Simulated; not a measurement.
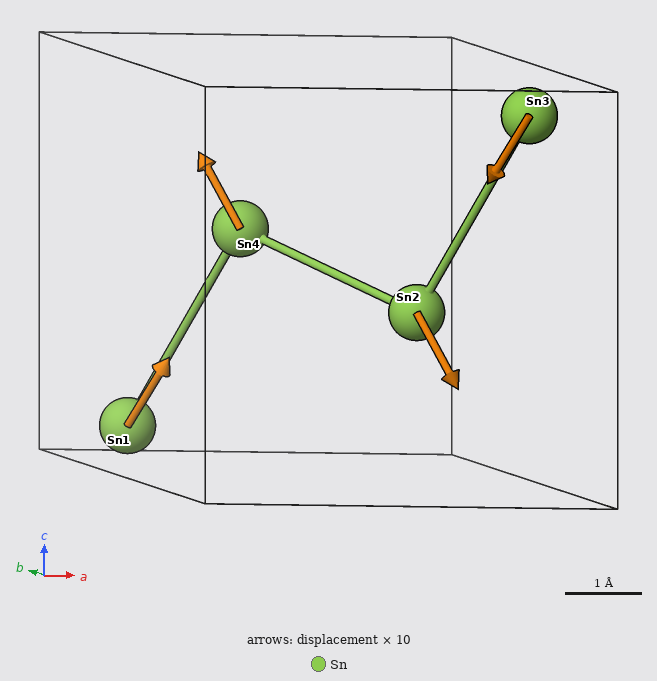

A relaxation of crystalline Sn (built on the alpha-gallium_64 type) (coarse preliminary run). The starting structure is drawn; orange arrows show the displacements (the part carried along by the change of the cell is left out), magnified 10 times.

A ball-and-stick model of the cell of the calculation, seen slightly off an axis.

Case: alpha-gallium type (Cmce, No. 64).

Computed with an electronic-structure code, DFT r2SCAN, scalar-relativistic, plane waves, PAW. Set-up: plane-wave cutoff 500 eV; k-point mesh 4 × 4 × 4; occupations gaussian; smearing width 0.1 eV; no spin polarisation; cell and atoms relaxed; force threshold 0.04 eV/Å; at most 70 steps.

Question: What happened in the run?

Answer: After 3 accepted moves (4 points after the start) the energy has fallen by 132 meV per atom. Largest force component: 0.62 eV/Å at the start, 0.02 eV/Å at the end. The pressure goes from −4.83 to 0.02 GPa. The SCF was repeated once at an unchanged geometry on a basis and grid sized afresh for the cell, which shifted the energy by less than 0.05 meV per atom at most. The largest moves relative to the cell, 0.12 Å, are those of Sn1, Sn2, Sn3 and Sn4. Sn2 goes along [1 −1 −2]. The drawn cell changes as follows: a = b 5.515 → 5.169 Å (−6.3 %), c 5.612 → 5.355 Å (−4.6 %), γ 118.9° → 116.8°; the volume changes by −14.5 %. Some distances before and after: Sn1–Sn4 3.362 → 3.108 Å, Sn1–Sn2 3.400 → 3.165 Å, Sn1–Sn3 3.473 → 3.302 Å, Sn1–Sn3 (another image) 3.028 → 3.009 Å. Among the angles between lasting bonds that change: Sn2–Sn1–Sn2 111.0° → 117.6°, Sn3–Sn1–Sn4 106.5° → 100.3°, Sn4–Sn1–Sn4 113.1° → 119.0°. The space group stays Cmce (No. 64).

Run time: the r2SCAN cell relaxation behind this (4 atoms in its input) needed 72 s on one thread (processor not recorded). The program was a development build.
